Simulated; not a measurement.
**Run report: MgS, Wannier-function calculation**

MgS (4 atoms in the cell), computed with maximally localised Wannier functions of PBE bands, plane waves, PAW, no spin polarisation.

The structure was built on a prototype by a generator. The geometry comes from this level: r2SCAN. It belongs to a series of runs on one base structure; here: cation s and anion p, disentangled.

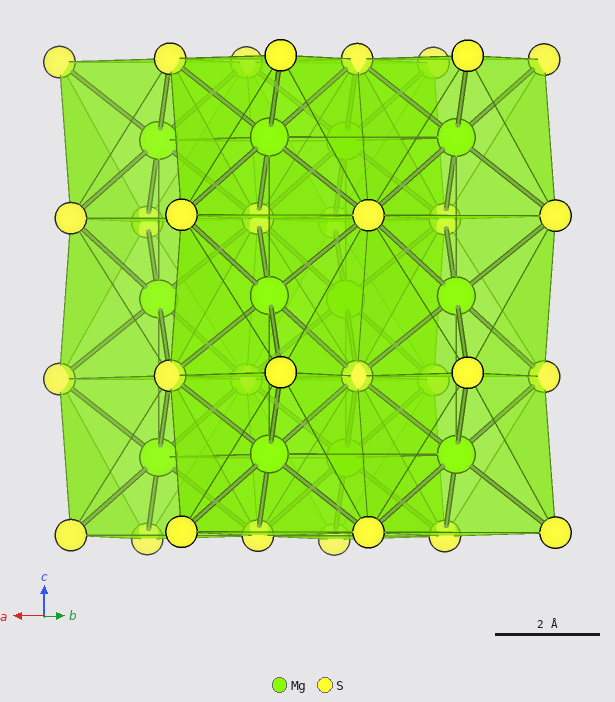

**Figure 1.** The structure as given in the input (polyhedral view of the cell of the calculation, seen at an oblique angle; polyhedra are completed across the faces of the cell).

### Results in brief

| quantity | value |
| --- | --- |
| outcome | converged |
| space group (tolerance 0.01 Å) | P6₃/mmc (194) |
| electrons treated | 32 |
| free energy | −5657.3841 eV |
| total spread of the Wannier functions | 20.819 Å² |
| Fermi energy | 6.362 eV |
| gap on the k-point mesh | 3.41 eV |
| hardware | 4 threads of AMD EPYC (Zen 5), 32 GiB of memory available, shared host |
| wall time | 2.6 s (CPU time 7.9 s) |
| peak memory | 0.47 GiB |

### Input file
```yaml
crystal:
  lattice:
    - [3.6454348056, 0.0, 0.0]
    - [-1.8227174028, 3.1570391495, 0.0]
    - [0.0, 0.0, 6.1473560907]
  atoms:
    - { symbol: Mg, position: [0.0, 0.0, 0.0] }
    - { symbol: Mg, position: [0.0, 0.0, 0.5] }
    - { symbol: S, position: [0.3333333333, 0.6666666667, 0.25] }
    - { symbol: S, position: [0.6666666667, 0.3333333333, 0.75] }
kpoints:
  mp_grid: { grid: [6, 6, 4] }
  band_path:
    path:
      - [[0.0, 0.0, 0.0], [0.5, -3.218097936126e-17, 1.909059669507e-19], [0.3333333333333, 0.3333333333333, 3.81811933898e-19], [0.0, 0.0, 0.0], [-9.57607651863e-48, -6.197350292326e-37, 0.5], [0.5, -3.213061661598e-17, 0.5], [0.3333333333333, 0.3333333333333, 0.5], [-9.57607651863e-48, -6.197350292326e-37, 0.5]]
      - [[0.5, -3.213061661598e-17, 0.5], [0.5, -3.218097936126e-17, 1.909059669507e-19]]
      - [[0.3333333333333, 0.3333333333333, 0.5], [0.3333333333333, 0.3333333333333, 3.81811933898e-19]]
    npoints: 10
hamiltonian:
  xc: pbe
scf:
  occupations: { method: fixed }
  n_extra_bands: 8
output:
  forces: false
  stress: false
  eigenvalues: true
  wannier:
    kmesh: [6, 6, 4]
    projections: [{ species: Mg, l: s, shell: 3 }, { species: S, l: p, shell: 3 }]
    minimise: true
    write_hr: true
    conv_tol: 1.0e-08
    max_iter: 3000
    disentanglement: { window: [-3.64, 21.78], frozen_window: [-0.64, 10.58] }
  write_density: true
  write_potential: true
  elf: true
  volumetric_format: npy
```

### File wannier.win
```
! dft wannier90 interface
! projections by site (counted from 0) and shell: 0 3S, 1 3S, 2 3P, 3 3P
! states of the run's bands (counted from 1): 1-34
num_bands = 34
num_wann  = 8
num_iter  = 2000
conv_tol = 1e-8
conv_window = 5
dis_win_min = -3.64
dis_win_max = 21.78
dis_froz_min = -0.64
dis_froz_max = 10.58
dis_num_iter = 10000
guiding_centres = true
write_hr = true

begin unit_cell_cart
Ang
        3.645434805606012                      0.0                      0.0
       -1.822717402803006        3.157039149494793                      0.0
                      0.0                      0.0             6.1473560907
end unit_cell_cart

begin atoms_frac
Mg                       0.0                      0.0                      0.0
Mg                       0.0                      0.0                      0.5
S         0.3333333333333333       0.6666666666666667                     0.25
S         0.6666666666666667       0.3333333333333333                     0.75
end atoms_frac

mp_grid = 6 6 4
```

Command:
```bash
dft run input.yaml --threads 4 --pin off --max-ram 3686MiB --backend cpu --events-out ev --progress --plain --runs-dir out
```

### The program's output
```
scf.n_extra_bands = 8 over 16 filled bands (N_el = 32.0): the run solves 24 bands
Engine: dft, x86_64-unknown-linux-gnu
Pseudopotentials: kind: paw
Pseudopotential: Mg, paw, valence charge 10, recommended cutoff 420 eV (normal), Mg.paw
Pseudopotential: S, paw, valence charge 6, recommended cutoff 420 eV (normal), S.paw
Functional definition: PBE
  parameter kappa = 0.804
  parameter beta = 0.06672455060314922
  exchange = pbe_x(kappa = kappa, mu = beta*pi^2/3)
  correlation = pbe_c(beta = beta)
Crystal: 4 atoms, lattice volume = 70.749 Å³
Basis set: ecut = 420 eV, 1353 PW (Γ)
Bands: 24, of which v1, the nominal top of the filled ones, is band 16 counted from 1 (15 counted from 0)
Symmetry: 24 space group operations
Space group: P63/mmc (ITA 194), of the structure as read, at distance tolerance 4.1e-5 Å
k-points: 21 of 144
Non-local potential: Mg, projectors of the file, l = 0: 3, l = 1: 2, l = 2: 1
Non-local potential: S, projectors of the file, l = 0: 2, l = 1: 2, l = 2: 2
PAW form: soft (Blöchl's): semilocal exchange-correlation on the pseudo side does not see the compensation charge
PAW one-centre angular grid: Mg, 110 points (default); XC on 64 Gauss nodes
PAW one-centre angular grid: S, 110 points (default); XC on 64 Gauss nodes
Initial density: superposition of atomic densities (neutral atoms: chi_scale 0, normalization atom), corrected by the library's trained network
Initial wavefunctions: pseudopotential atomic-orbital guess
Functional: x = pbe(κ = 0.804, μ = 0.2195149727645171), c = pbe(β = 0.06672455060314922)
SCF iter   1: F=—  HF=-5657.385484 eV  |F-HF|=—  |Δ(HF+E_count)|=         —  Δρ=7.55e-4  dr2=2.58e-4  ethr=1.77e-3  ⟨swp⟩=5.2  Hψ=2046  notcnv=0  defer=113
preconditioner: auto → Resta (q_TF=auto, 2.390 Å⁻¹)  ε∞=3.3  [insulator: Δε(μ)=3.407 eV  Ē_g=11.732 eV  n_scr=22 (ndim 8)  ℏωp=17.7 eV  f_vac=0.000  ε∞_Penn≈3.3]
SCF iter   2: F=—  HF=-5657.384106 eV  |F-HF|=—  |Δ(HF+E_count)|=   1.38e-3  Δρ=5.28e-4  dr2=2.06e-4  ethr=8.08e-7  ⟨swp⟩=3.2  Hψ=1110  notcnv=0  defer=124
SCF iter   3: F=—  HF=-5657.384132 eV  |F-HF|=—  |Δ(HF+E_count)|=   2.59e-5  Δρ=1.59e-4  dr2=1.32e-5  ethr=6.44e-7  ⟨swp⟩=2.0  Hψ=600  notcnv=0  defer=115
SCF iter   4: F=—  HF=-5657.384144 eV  |F-HF|=—  |Δ(HF+E_count)|=   1.13e-5  Δρ=6.01e-5  dr2=2.93e-6  ethr=4.12e-8  ⟨swp⟩=2.0  Hψ=620  notcnv=0  defer=52
SCF iter   5: F=—  HF=-5657.384143 eV  |F-HF|=—  |Δ(HF+E_count)|=   6.74e-7  Δρ=2.98e-5  dr2=9.16e-7  ethr=9.14e-9  ⟨swp⟩=2.0  Hψ=737  notcnv=0  defer=52
SCF iter   6: F=—  HF=-5657.384143 eV  |F-HF|=—  |Δ(HF+E_count)|=   2.65e-7  Δρ=1.08e-5  dr2=1.25e-7  ethr=2.86e-9  ⟨swp⟩=2.0  Hψ=571  notcnv=0  defer=52
SCF iter   7: F=-5657.384143 eV  HF=-5657.384143 eV  |F-HF|=8.76e-9  |Δ(HF+E_count)|=   4.00e-8  Δρ=3.27e-6  dr2=1.21e-8  ethr=3.13e-10  ⟨swp⟩=7.0  Hψ=1957  notcnv=0
SCF 1 converged in 7 iterations: F = -5657.384143 eV  dr2 = 1.21e-8
  greatest PAW one-centre occupation: 1.000 electrons in one spin orbital (limit 2), on the Mg atom at site 0 (counted from 0), in its partial waves of l = 0
NSCF: frozen V_eff on 93 k-points
NSCF: frozen V_eff on 25 k-points
the Wannier pass solved 25 of the 144 points of its mesh, and has the states at the others by symmetry: states obtained by the crystal's operations at points that were solved too leave a residual of 4.55e-13 eV (read by the count's bands and the next), within 5.56e-6 eV
NSCF: frozen V_eff on 25 k-points
the Wannier pass solved 25 of the 144 points of its mesh, and has the states at the others by symmetry: states obtained by the crystal's operations at points that were solved too leave a residual of 3.65e-13 eV (read by the count's bands and the next), within 5.56e-6 eV
NSCF: frozen V_eff on 25 k-points
the Wannier pass solved 25 of the 144 points of its mesh, and has the states at the others by symmetry: states obtained by the crystal's operations at points that were solved too leave a residual of 2.95e-13 eV (read by the count's bands and the next), within 5.56e-6 eV
SCF converged after 7 iterations
Free energy (F): -5657.384143 eV
Harris-Foulkes:  -5657.384143 eV  (|F-HF|=8.76e-9)
Internal energy: -5657.384143 eV  (E = F + TS)
E sigma→0 (E₀):  -5657.384143 eV
Fermi energy:    6.362089 eV
--- Per-component energies (eV) ---
  E_band       = -665.563553
  E_kinetic    = 370.418531
  E_local      = -3365.145206  (includes V_loc(G=0)·N_el)
  E_nonlocal   = 246.809352
  E_hartree    = 1201.622196
  E_xc         = -255.446334
  E_vxc        = -254.015677  (∫ρ·V_xc dr)
  E_paw        = -1785.957503  (= ΣΔE_a)
  E_vpaw       = -66.875070  (= ΣTr[D̂ρ^β])
  E_aug_tail   = -0.000003  (compensation charges beyond the density's cutoff)
  E_ewald      = -2069.685176
  E_smearing   = -0.000000  (= −TS)
  E_closure    = 0.000000  (closes the sum)
  Σ components = -5657.384143   (vs F -5657.384143, Δ=0.00e0)
--- Band table (eV; the first three rows and the last of 21) ---
  k-point 0: bands = ["-68.3752", "-68.3736", "-35.1432", "-35.1276", "-35.1276", "-35.1251", "-35.1251", "-35.1168", "-6.3313", "-5.1209", "1.4231", "5.8792", "5.8792", "6.1220", "6.3621", "6.3621", "9.9046", "11.0100", "13.1514", "14.1644", "14.1644", "14.8853", "14.8853", "15.6345"]
  k-point 1: bands = ["-68.3750", "-68.3738", "-35.1393", "-35.1273", "-35.1273", "-35.1255", "-35.1255", "-35.1206", "-6.1896", "-5.3472", "1.9737", "5.0877", "5.9477", "5.9477", "6.2895", "6.2895", "10.6497", "11.0960", "13.3811", "13.9079", "13.9079", "14.3951", "14.3951", "15.8550"]
  k-point 2: bands = ["-68.3744", "-68.3744", "-35.1300", "-35.1300", "-35.1264", "-35.1264", "-35.1264", "-35.1264", "-5.8081", "-5.8081", "3.3652", "3.3652", "6.1165", "6.1165", "6.1165", "6.1165", "11.1802", "11.1802", "13.9065", "13.9065", "13.9065", "13.9065", "14.4054", "14.4054"]
  k-point 20: bands = ["-68.3741", "-68.3741", "-35.1302", "-35.1302", "-35.1301", "-35.1301", "-35.1291", "-35.1291", "-4.7062", "-4.7062", "2.7344", "2.7344", "2.7671", "2.7671", "5.4721", "5.4721", "11.3623", "11.3623", "12.2758", "12.2758", "14.8854", "14.8854", "15.7771", "15.7771"]
Wannier search: line search 1 of at most 3000: gauge-dependent spread (as the search counts it) 1.0424504 Å², largest recent change 1.4e-1 Å² and fall left 2.7e-4 Å² against conv_tol 1.0e-8 Å², 0 stops escaped
```

### File wannier.spreads.toml
```
omega_i_ang2 = 19.776923801973112
omega_d_ang2 = 0.011099497689433737
omega_od_ang2 = 1.030762345321387
omega_total_ang2 = 20.818785644983933
least_projectability = 0.2695971363484911
b_vectors_match_mmn = true
n_iter = 20
converged = true
rejected_fitted_steps = 1
dis_converged = true
dis_n_iter = 111
dis_n_moved = 0
dis_level_miss = 0.014863419953077994

[[wannier]]
r = [0.000006099076385815975, 2.104692781630798, 1.5368390226653588]
spread = 1.9920389207314741

[[wannier]]
r = [1.8227235018784407, 1.0523463678715905, 4.610517068011468]
spread = 1.992038920737695

[[wannier]]
r = [1.838209461936174, 1.0679644822033287, 4.6105170678941905]
spread = 1.994408593783735

[[wannier]]
r = [0.015492057871502355, 2.0890746659965687, 1.5368390228044677]
spread = 1.9944085937958507

[[wannier]]
r = [-0.015897899401919394, 2.1203127022611814, 1.5368390227383384]
spread = 1.994500936230363

[[wannier]]
r = [1.8068195021409674, 1.036726448469425, 4.6105170684267724]
spread = 1.9945009362377668

[[wannier]]
r = [0.000010715512438275114, -0.00000000001899414654659938, 0.00000000002950051563736276]
spread = 4.428444370517719

[[wannier]]
r = [0.000010715479901982473, 0.000000000042261719722574734, 3.0736780453723354]
spread = 4.428444372949251

[[curvature_check]]
after_line_search = 8
omega_tilde_before_ang2 = 1.0418646152588669
krylov_steps = 33
lowest_ritz_value_ang2 = -2.1927676299771212e-5
residual_ang2 = 2.5098716886572735e-16
settled = true
first_negative_step = 7
curvature_along_ang2 = -2.1927676299771206e-5
angle_rad = 0.12701434183964358
omega_tilde_after_ang2 = 1.041864148611261
outcome = "escaped"

[[curvature_check]]
after_line_search = 20
omega_tilde_before_ang2 = 1.0418618430108206
krylov_steps = 33
lowest_ritz_value_ang2 = 1.4144459491583611e-8
residual_ang2 = 1.4943847520250402e-16
settled = true
outcome = "no-negative-curvature"
```

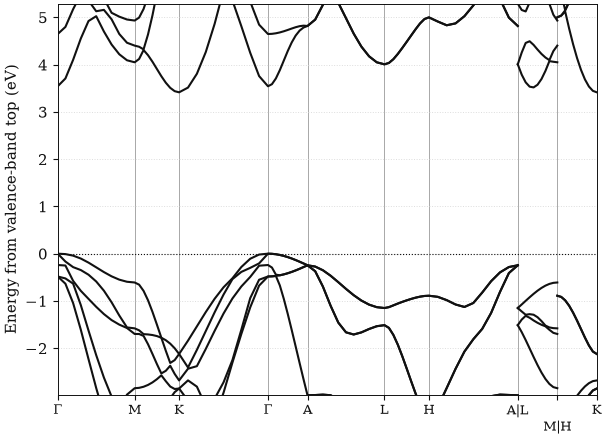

**Figure 2.** Band structure along Γ–M–K–Γ–A–L–H–A|L–M|H–K, with energies from the valence-band top. There is a gap of 3.41 eV on this path, indirect, from Γ to K.

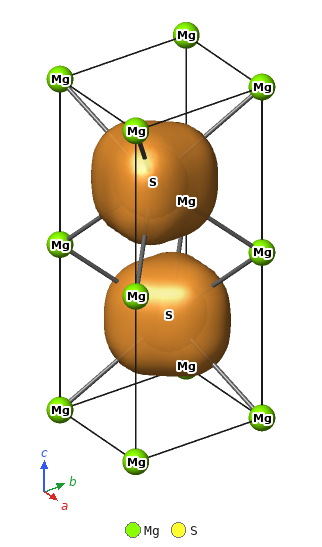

**Figure 3.** Isosurface of the ELF at 0.8 (orange), seen slightly off an axis. Only the valence region is drawn (cores and ρ < 0.01 e/Å³ removed). Sticks mark near contacts. The outline is the cell set on symmetry axes. Core electrons are frozen (PAW), so the fields are smoothed inside the atomic spheres.

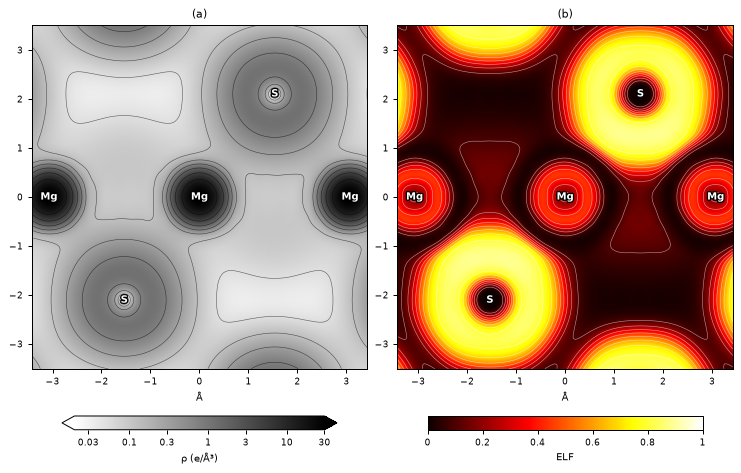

**Figure 4.** (a) valence pseudo-density; (b) ELF on the (110) plane of the conventional cell. Mg–S (2.61 Å): the density is about 0.28 e/Å³ at the midpoint; the ELF is about 0.75 at the midpoint, which marks a closed-shell, largely ionic contact. Away from the nuclei the density in this plane falls to 0.03 e/Å³ at its lowest.

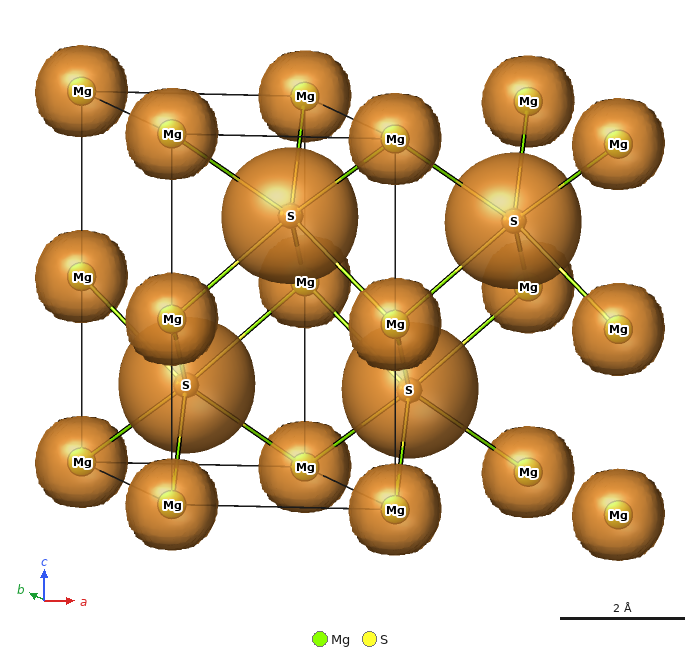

**Figure 5.** Isosurface of the valence charge density (pseudo) at 0.4 e/Å³ (orange), seen slightly off an axis. Sticks mark near contacts. The outline is the cell set on symmetry axes. At this value the density breaks into separate islands; it holds about 75 % of the electrons treated as valence (semicore included). It is pinched off along the Mg–S (2.61 Å) contacts. On the grid the lowest density along these lines, outside the cores, is 0.17 e/Å³ (Mg–S, 2.61 Å).
